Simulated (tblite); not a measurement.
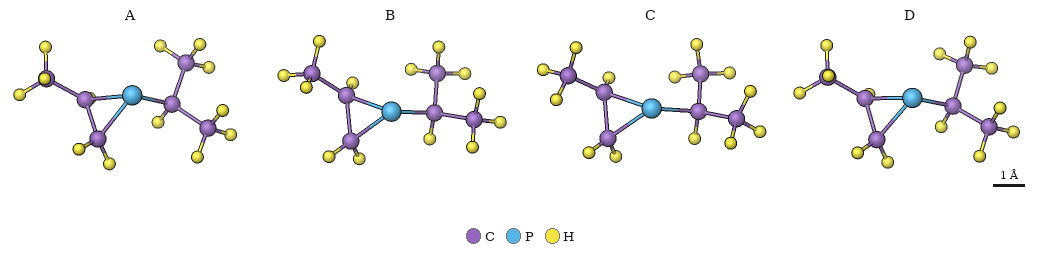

4 geometries from one relaxation of C6H13P, in shuffled order. Style: ball-and-stick. Shown at a tilt.

The calculation used tblite, GFN2-xTB geometry optimisation, gas phase. 

Question: Put them in the order of the run, from the start to the converged end.

Answer: C, B, D, A. They are steps 0, 48, 81, 129, at +0.729 eV, +0.099 eV, +0.058 eV relative to the last. After 129 geometry steps the energy has fallen by 0.729 eV. The largest move after the best rigid fit is that of an H atom, 1.29 Å. By element the largest moves are H 1.29 Å, C 0.60 Å, P 0.45 Å. Near-neighbour distances that change, for instance: C–C 1.485 → 1.526 Å, C–H 1.128 → 1.089 Å, C–H 1.112 → 1.082 Å, C–P 1.870 → 1.846 Å. Bond angles that change, for instance: C–P–C 115.3° → 99.1°, C–P–C 111.9° → 99.2°, C–C–C 111.6° → 118.4°. Groups turn about C–P by about 45°, C–C by about 30°. The run took 0.89 s on 1 thread of Arm Neoverse V1, with other jobs on the host.
